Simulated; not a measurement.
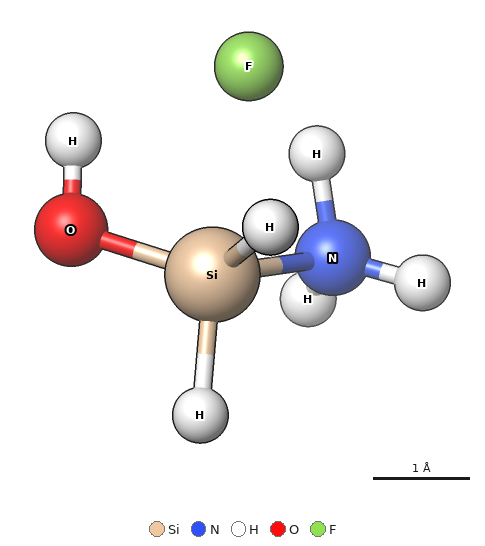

The starting structure (ball-and-stick view, seen at a tilt). Bond lengths as drawn: H–N 1.01 to 1.11 Å, H–O 0.95 Å, H–Si 1.47 to 1.49 Å, N–Si 1.87 Å and O–Si 1.65 Å.

## SiNH6OF: molecular dynamics (part 1 of 3)

System: SiNH6OF.
Method: RHF/cc-pVDZ.

It belongs to a series of runs on one base structure; here: dynamics from the highest image of the converged band.

The program's output
```
Engine: dft, aarch64-unknown-linux-gnu
Functional definition: HF
  exchange = exact_x
  correlation = 0
959 factors; integrals over basis functions are off by at most 4.7e-4 eV
mean field evaluation 1: about -14179.4548 eV, gradient 4.4e1 eV
mean field evaluation 2: about -14179.5296 eV, gradient 4.4e1 eV
mean field evaluation 4: about -14183.3006 eV, gradient 2.9e0 eV
mean field evaluation 8: about -14183.3395 eV, gradient 8.9e-2 eV
mean field -14183.33955428 eV, -521.2281148068 hartree, gradient 5.2e-5 eV, S^2 0.000000; 0 other end points of the search recorded, 0 dependent functions left out
the calculation of the forces begins
reference -14183.33955428 eV, -521.2281148068 hartree; 22, 22 occupied and 68, 68 virtual orbitals, 959 factors
md step     0: t =     0.00 fs  T =   300.0 K  F+E_penalty+E_count = -14183.33955428 eV  E_kin = 0.310224 eV  conserved = -14183.02933028 eV  (35 SCF iters)
these checks for a lower state are left out or cut short: starts, cluster_reference, orbital_swaps, neighbouring_geometries, increment
959 factors; integrals over basis functions are off by at most 4.6e-4 eV
mean field evaluation 16: about -14183.3344 eV, gradient 7.3e-4 eV
mean field -14183.33440677 eV, -521.2279256393 hartree, gradient 4.7e-6 eV, S^2 0.000000; 0 other end points of the search recorded, 0 dependent functions left out
the calculation of the forces begins
reference -14183.33440677 eV, -521.2279256393 hartree; 22, 22 occupied and 68, 68 virtual orbitals, 959 factors
md step     1: t =     0.50 fs  T =   295.1 K  F+E_penalty+E_count = -14183.33440677 eV  E_kin = 0.305167 eV  conserved = -14183.02923962 eV  (37 SCF iters)
[... from here on the SCF iterations and repeated set-up lines of each step are left out, up to the last step ...]
md step     2: t =     1.00 fs  T =   281.6 K  F+E_penalty+E_count = -14183.32022615 eV  E_kin = 0.291181 eV  conserved = -14183.02904523 eV  (38 SCF iters)
md step     3: t =     1.50 fs  T =   262.2 K  F+E_penalty+E_count = -14183.29998993 eV  E_kin = 0.271178 eV  conserved = -14183.02881203 eV  (37 SCF iters)
md step     4: t =     2.00 fs  T =   240.5 K  F+E_penalty+E_count = -14183.27732154 eV  E_kin = 0.248716 eV  conserved = -14183.02860542 eV  (37 SCF iters)
md step     5: t =     2.50 fs  T =   219.5 K  F+E_penalty+E_count = -14183.25546145 eV  E_kin = 0.226991 eV  conserved = -14183.02847092 eV  (37 SCF iters)
md step     6: t =     3.00 fs  T =   201.3 K  F+E_penalty+E_count = -14183.23653968 eV  E_kin = 0.208116 eV  conserved = -14183.02842416 eV  (37 SCF iters)
md step     7: t =     3.50 fs  T =   186.5 K  F+E_penalty+E_count = -14183.22132003 eV  E_kin = 0.192870 eV  conserved = -14183.02845023 eV  (37 SCF iters)
md step     8: t =     4.00 fs  T =   175.0 K  F+E_penalty+E_count = -14183.20942708 eV  E_kin = 0.180915 eV  conserved = -14183.02851253 eV  (37 SCF iters)
md step     9: t =     4.50 fs  T =   165.7 K  F+E_penalty+E_count = -14183.19991802 eV  E_kin = 0.171350 eV  conserved = -14183.02856813 eV  (36 SCF iters)
md step    10: t =     5.00 fs  T =   158.0 K  F+E_penalty+E_count = -14183.19194695 eV  E_kin = 0.163359 eV  conserved = -14183.02858791 eV  (38 SCF iters)
md step    11: t =     5.50 fs  T =   151.5 K  F+E_penalty+E_count = -14183.18521038 eV  E_kin = 0.156638 eV  conserved = -14183.02857271 eV  (36 SCF iters)
md step    12: t =     6.00 fs  T =   146.4 K  F+E_penalty+E_count = -14183.17992985 eV  E_kin = 0.151375 eV  conserved = -14183.02855523 eV  (37 SCF iters)
md step    13: t =     6.50 fs  T =   142.9 K  F+E_penalty+E_count = -14183.17635593 eV  E_kin = 0.147776 eV  conserved = -14183.02858029 eV  (36 SCF iters)
md step    14: t =     7.00 fs  T =   140.6 K  F+E_penalty+E_count = -14183.17409728 eV  E_kin = 0.145425 eV  conserved = -14183.02867213 eV  (37 SCF iters)
md step    15: t =     7.50 fs  T =   138.3 K  F+E_penalty+E_count = -14183.17177124 eV  E_kin = 0.142962 eV  conserved = -14183.02880943 eV  (37 SCF iters)
md step    16: t =     8.00 fs  T =   133.8 K  F+E_penalty+E_count = -14183.16734021 eV  E_kin = 0.138411 eV  conserved = -14183.02892910 eV  (37 SCF iters)
md step    17: t =     8.50 fs  T =   125.8 K  F+E_penalty+E_count = -14183.15906817 eV  E_kin = 0.130109 eV  conserved = -14183.02895961 eV  (37 SCF iters)
md step    18: t =     9.00 fs  T =   113.9 K  F+E_penalty+E_count = -14183.14660264 eV  E_kin = 0.117742 eV  conserved = -14183.02886072 eV  (36 SCF iters)
md step    19: t =     9.50 fs  T =    99.5 K  F+E_penalty+E_count = -14183.13157804 eV  E_kin = 0.102931 eV  conserved = -14183.02864722 eV  (37 SCF iters)
md step    20: t =    10.00 fs  T =    86.1 K  F+E_penalty+E_count = -14183.11738258 eV  E_kin = 0.088999 eV  conserved = -14183.02838380 eV  (37 SCF iters)
md step    21: t =    10.50 fs  T =    77.4 K  F+E_penalty+E_count = -14183.10815181 eV  E_kin = 0.079992 eV  conserved = -14183.02816002 eV  (38 SCF iters)
md step    22: t =    11.00 fs  T =    76.7 K  F+E_penalty+E_count = -14183.10738345 eV  E_kin = 0.079328 eV  conserved = -14183.02805510 eV  (38 SCF iters)
md step    23: t =    11.50 fs  T =    85.7 K  F+E_penalty+E_count = -14183.11671062 eV  E_kin = 0.088602 eV  conserved = -14183.02810858 eV  (39 SCF iters)
md step    24: t =    12.00 fs  T =   103.5 K  F+E_penalty+E_count = -14183.13528952 eV  E_kin = 0.106983 eV  conserved = -14183.02830615 eV  (37 SCF iters)
md step    25: t =    12.50 fs  T =   127.1 K  F+E_penalty+E_count = -14183.16002197 eV  E_kin = 0.131437 eV  conserved = -14183.02858501 eV  (37 SCF iters)
md step    26: t =    13.00 fs  T =   152.5 K  F+E_penalty+E_count = -14183.18653055 eV  E_kin = 0.157675 eV  conserved = -14183.02885577 eV  (37 SCF iters)
md step    27: t =    13.50 fs  T =   175.5 K  F+E_penalty+E_count = -14183.21054248 eV  E_kin = 0.181508 eV  conserved = -14183.02903476 eV  (36 SCF iters)
md step    28: t =    14.00 fs  T =   193.5 K  F+E_penalty+E_count = -14183.22919217 eV  E_kin = 0.200119 eV  conserved = -14183.02907274 eV  (38 SCF iters)
md step    29: t =    14.50 fs  T =   205.8 K  F+E_penalty+E_count = -14183.24178245 eV  E_kin = 0.212808 eV  conserved = -14183.02897421 eV  (38 SCF iters)
md step    30: t =    15.00 fs  T =   213.7 K  F+E_penalty+E_count = -14183.24972859 eV  E_kin = 0.220937 eV  conserved = -14183.02879167 eV  (35 SCF iters)
md step    31: t =    15.50 fs  T =   219.7 K  F+E_penalty+E_count = -14183.25575980 eV  E_kin = 0.227160 eV  conserved = -14183.02859950 eV  (34 SCF iters)
md step    32: t =    16.00 fs  T =   226.6 K  F+E_penalty+E_count = -14183.26279748 eV  E_kin = 0.234343 eV  conserved = -14183.02845427 eV  (35 SCF iters)
md step    33: t =    16.50 fs  T =   236.7 K  F+E_penalty+E_count = -14183.27309600 eV  E_kin = 0.244726 eV  conserved = -14183.02837010 eV  (35 SCF iters)
md step    34: t =    17.00 fs  T =   251.1 K  F+E_penalty+E_count = -14183.28802252 eV  E_kin = 0.259697 eV  conserved = -14183.02832548 eV  (34 SCF iters)
md step    35: t =    17.50 fs  T =   270.9 K  F+E_penalty+E_count = -14183.30838743 eV  E_kin = 0.280091 eV  conserved = -14183.02829602 eV  (34 SCF iters)
md step    36: t =    18.00 fs  T =   296.4 K  F+E_penalty+E_count = -14183.33483604 eV  E_kin = 0.306542 eV  conserved = -14183.02829388 eV  (33 SCF iters)
md step    37: t =    18.50 fs  T =   328.2 K  F+E_penalty+E_count = -14183.36772693 eV  E_kin = 0.339338 eV  conserved = -14183.02838912 eV  (32 SCF iters)
md step    38: t =    19.00 fs  T =   365.0 K  F+E_penalty+E_count = -14183.40618023 eV  E_kin = 0.377479 eV  conserved = -14183.02870164 eV  (32 SCF iters)
md step    39: t =    19.50 fs  T =   403.4 K  F+E_penalty+E_count = -14183.44645813 eV  E_kin = 0.417115 eV  conserved = -14183.02934318 eV  (33 SCF iters)
md step    40: t =    20.00 fs  T =   435.5 K  F+E_penalty+E_count = -14183.48060506 eV  E_kin = 0.450327 eV  conserved = -14183.03027790 eV  (32 SCF iters)
md step    41: t =    20.50 fs  T =   451.0 K  F+E_penalty+E_count = -14183.49743068 eV  E_kin = 0.466320 eV  conserved = -14183.03111059 eV  (32 SCF iters)
md step    42: t =    21.00 fs  T =   442.5 K  F+E_penalty+E_count = -14183.48865987 eV  E_kin = 0.457621 eV  conserved = -14183.03103840 eV  (32 SCF iters)
md step    43: t =    21.50 fs  T =   416.4 K  F+E_penalty+E_count = -14183.46008106 eV  E_kin = 0.430580 eV  conserved = -14183.02950066 eV  (31 SCF iters)
md step    44: t =    22.00 fs  T =   396.7 K  F+E_penalty+E_count = -14183.43764270 eV  E_kin = 0.410207 eV  conserved = -14183.02743521 eV  (33 SCF iters)
md step    45: t =    22.50 fs  T =   411.2 K  F+E_penalty+E_count = -14183.45229339 eV  E_kin = 0.425247 eV  conserved = -14183.02704674 eV  (32 SCF iters)
md step    46: t =    23.00 fs  T =   464.6 K  F+E_penalty+E_count = -14183.50940586 eV  E_kin = 0.480386 eV  conserved = -14183.02902009 eV  (32 SCF iters)
md step    47: t =    23.50 fs  T =   530.4 K  F+E_penalty+E_count = -14183.57991197 eV  E_kin = 0.548483 eV  conserved = -14183.03142875 eV  (33 SCF iters)
md step    48: t =    24.00 fs  T =   574.9 K  F+E_penalty+E_count = -14183.62684277 eV  E_kin = 0.594458 eV  conserved = -14183.03238484 eV  (33 SCF iters)
md step    49: t =    24.50 fs  T =   581.4 K  F+E_penalty+E_count = -14183.63297837 eV  E_kin = 0.601173 eV  conserved = -14183.03180501 eV  (33 SCF iters)
md step    50: t =    25.00 fs  T =   554.7 K  F+E_penalty+E_count = -14183.60414641 eV  E_kin = 0.573581 eV  conserved = -14183.03056570 eV  (32 SCF iters)
md step    51: t =    25.50 fs  T =   510.7 K  F+E_penalty+E_count = -14183.55747180 eV  E_kin = 0.528089 eV  conserved = -14183.02938262 eV  (32 SCF iters)
md step    52: t =    26.00 fs  T =   466.1 K  F+E_penalty+E_count = -14183.51052429 eV  E_kin = 0.481997 eV  conserved = -14183.02852685 eV  (33 SCF iters)
md step    53: t =    26.50 fs  T =   433.8 K  F+E_penalty+E_count = -14183.47658241 eV  E_kin = 0.448589 eV  conserved = -14183.02799323 eV  (32 SCF iters)
md step    54: t =    27.00 fs  T =   422.1 K  F+E_penalty+E_count = -14183.46416073 eV  E_kin = 0.436455 eV  conserved = -14183.02770585 eV  (34 SCF iters)
md step    55: t =    27.50 fs  T =   435.4 K  F+E_penalty+E_count = -14183.47783782 eV  E_kin = 0.450192 eV  conserved = -14183.02764566 eV  (33 SCF iters)
md step    56: t =    28.00 fs  T =   474.3 K  F+E_penalty+E_count = -14183.51840979 eV  E_kin = 0.490501 eV  conserved = -14183.02790895 eV  (34 SCF iters)
md step    57: t =    28.50 fs  T =   534.5 K  F+E_penalty+E_count = -14183.58146478 eV  E_kin = 0.552756 eV  conserved = -14183.02870909 eV  (33 SCF iters)
md step    58: t =    29.00 fs  T =   603.6 K  F+E_penalty+E_count = -14183.65445522 eV  E_kin = 0.624173 eV  conserved = -14183.03028200 eV  (33 SCF iters)
md step    59: t =    29.50 fs  T =   658.9 K  F+E_penalty+E_count = -14183.71397144 eV  E_kin = 0.681397 eV  conserved = -14183.03257425 eV  (33 SCF iters)
md step    60: t =    30.00 fs  T =   670.7 K  F+E_penalty+E_count = -14183.72820772 eV  E_kin = 0.693589 eV  conserved = -14183.03461897 eV  (33 SCF iters)
md step    61: t =    30.50 fs  T =   618.1 K  F+E_penalty+E_count = -14183.67331065 eV  E_kin = 0.639137 eV  conserved = -14183.03417399 eV  (33 SCF iters)
md step    62: t =    31.00 fs  T =   518.3 K  F+E_penalty+E_count = -14183.56563640 eV  E_kin = 0.535971 eV  conserved = -14183.02966492 eV  (33 SCF iters)
md step    63: t =    31.50 fs  T =   438.6 K  F+E_penalty+E_count = -14183.47809884 eV  E_kin = 0.453568 eV  conserved = -14183.02453125 eV  (32 SCF iters)
md step    64: t =    32.00 fs  T =   445.7 K  F+E_penalty+E_count = -14183.48598455 eV  E_kin = 0.460878 eV  conserved = -14183.02510642 eV  (25 SCF iters)
md step    65: t =    32.50 fs  T =   532.6 K  F+E_penalty+E_count = -14183.58122595 eV  E_kin = 0.550751 eV  conserved = -14183.03047514 eV  (31 SCF iters)
md step    66: t =    33.00 fs  T =   628.8 K  F+E_penalty+E_count = -14183.68442157 eV  E_kin = 0.650267 eV  conserved = -14183.03415449 eV  (31 SCF iters)
md step    67: t =    33.50 fs  T =   677.0 K  F+E_penalty+E_count = -14183.73402496 eV  E_kin = 0.700109 eV  conserved = -14183.03391563 eV  (33 SCF iters)
md step    68: t =    34.00 fs  T =   670.1 K  F+E_penalty+E_count = -14183.72470122 eV  E_kin = 0.692944 eV  conserved = -14183.03175743 eV  (32 SCF iters)
md step    69: t =    34.50 fs  T =   632.4 K  F+E_penalty+E_count = -14183.68362427 eV  E_kin = 0.653969 eV  conserved = -14183.02965517 eV  (33 SCF iters)
md step    70: t =    35.00 fs  T =   592.6 K  F+E_penalty+E_count = -14183.64103873 eV  E_kin = 0.612746 eV  conserved = -14183.02829227 eV  (33 SCF iters)
md step    71: t =    35.50 fs  T =   570.8 K  F+E_penalty+E_count = -14183.61790954 eV  E_kin = 0.590288 eV  conserved = -14183.02762123 eV  (34 SCF iters)
md step    72: t =    36.00 fs  T =   577.9 K  F+E_penalty+E_count = -14183.62507974 eV  E_kin = 0.597626 eV  conserved = -14183.02745353 eV  (34 SCF iters)
md step    73: t =    36.50 fs  T =   616.7 K  F+E_penalty+E_count = -14183.66539805 eV  E_kin = 0.637681 eV  conserved = -14183.02771680 eV  (34 SCF iters)
md step    74: t =    37.00 fs  T =   682.9 K  F+E_penalty+E_count = -14183.73463443 eV  E_kin = 0.706137 eV  conserved = -14183.02849779 eV  (34 SCF iters)
md step    75: t =    37.50 fs  T =   764.4 K  F+E_penalty+E_count = -14183.82036276 eV  E_kin = 0.790404 eV  conserved = -14183.02995884 eV  (33 SCF iters)
md step    76: t =    38.00 fs  T =   839.5 K  F+E_penalty+E_count = -14183.90019387 eV  E_kin = 0.868117 eV  conserved = -14183.03207723 eV  (33 SCF iters)
md step    77: t =    38.50 fs  T =   879.4 K  F+E_penalty+E_count = -14183.94352776 eV  E_kin = 0.909408 eV  conserved = -14183.03411962 eV  (33 SCF iters)
md step    78: t =    39.00 fs  T =   860.8 K  F+E_penalty+E_count = -14183.92436548 eV  E_kin = 0.890165 eV  conserved = -14183.03420091 eV  (32 SCF iters)
md step    79: t =    39.50 fs  T =   791.6 K  F+E_penalty+E_count = -14183.84918149 eV  E_kin = 0.818623 eV  conserved = -14183.03055818 eV  (32 SCF iters)
md step    80: t =    40.00 fs  T =   727.4 K  F+E_penalty+E_count = -14183.77763772 eV  E_kin = 0.752232 eV  conserved = -14183.02540559 eV  (33 SCF iters)
md step    81: t =    40.50 fs  T =   735.6 K  F+E_penalty+E_count = -14183.78541139 eV  E_kin = 0.760648 eV  conserved = -14183.02476371 eV  (33 SCF iters)
md step    82: t =    41.00 fs  T =   824.0 K  F+E_penalty+E_count = -14183.88159155 eV  E_kin = 0.852065 eV  conserved = -14183.02952613 eV  (32 SCF iters)
md step    83: t =    41.50 fs  T =   931.3 K  F+E_penalty+E_count = -14183.99690934 eV  E_kin = 0.963015 eV  conserved = -14183.03389412 eV  (32 SCF iters)
md step    84: t =    42.00 fs  T =   993.6 K  F+E_penalty+E_count = -14184.06202326 eV  E_kin = 1.027479 eV  conserved = -14183.03454417 eV  (33 SCF iters)
md step    85: t =    42.50 fs  T =   992.5 K  F+E_penalty+E_count = -14184.05913706 eV  E_kin = 1.026346 eV  conserved = -14183.03279122 eV  (33 SCF iters)
md step    86: t =    43.00 fs  T =   945.9 K  F+E_penalty+E_count = -14184.00881343 eV  E_kin = 0.978124 eV  conserved = -14183.03068991 eV  (33 SCF iters)
md step    87: t =    43.50 fs  T =   881.4 K  F+E_penalty+E_count = -14183.94060684 eV  E_kin = 0.911457 eV  conserved = -14183.02915015 eV  (33 SCF iters)
md step    88: t =    44.00 fs  T =   821.6 K  F+E_penalty+E_count = -14183.87780683 eV  E_kin = 0.849580 eV  conserved = -14183.02822636 eV  (33 SCF iters)
md step    89: t =    44.50 fs  T =   780.7 K  F+E_penalty+E_count = -14183.83505465 eV  E_kin = 0.807328 eV  conserved = -14183.02772651 eV  (33 SCF iters)
md step    90: t =    45.00 fs  T =   766.7 K  F+E_penalty+E_count = -14183.82039993 eV  E_kin = 0.792855 eV  conserved = -14183.02754473 eV  (34 SCF iters)
md step    91: t =    45.50 fs  T =   782.2 K  F+E_penalty+E_count = -14183.83658922 eV  E_kin = 0.808825 eV  conserved = -14183.02776386 eV  (33 SCF iters)
md step    92: t =    46.00 fs  T =   823.2 K  F+E_penalty+E_count = -14183.87983536 eV  E_kin = 0.851206 eV  conserved = -14183.02862900 eV  (34 SCF iters)
md step    93: t =    46.50 fs  T =   876.3 K  F+E_penalty+E_count = -14183.93651351 eV  E_kin = 0.906130 eV  conserved = -14183.03038388 eV  (33 SCF iters)
md step    94: t =    47.00 fs  T =   916.5 K  F+E_penalty+E_count = -14183.98054749 eV  E_kin = 0.947703 eV  conserved = -14183.03284459 eV  (33 SCF iters)
md step    95: t =    47.50 fs  T =   912.3 K  F+E_penalty+E_count = -14183.97811677 eV  E_kin = 0.943429 eV  conserved = -14183.03468746 eV  (33 SCF iters)
md step    96: t =    48.00 fs  T =   847.0 K  F+E_penalty+E_count = -14183.90919121 eV  E_kin = 0.875814 eV  conserved = -14183.03337693 eV  (32 SCF iters)
```

Time and hardware: the run behind this (10 atoms in its input) took 5.6 min (wall time) on one thread of Arm Neoverse V1, with a peak memory of 0.16 GiB. Command: `dft run input.yaml --threads 1 --pin off --max-ram 2048MiB --backend cpu --events-out ev --progress --plain --runs-dir out`. The host was shared, so the time is rough. The program was a development build.
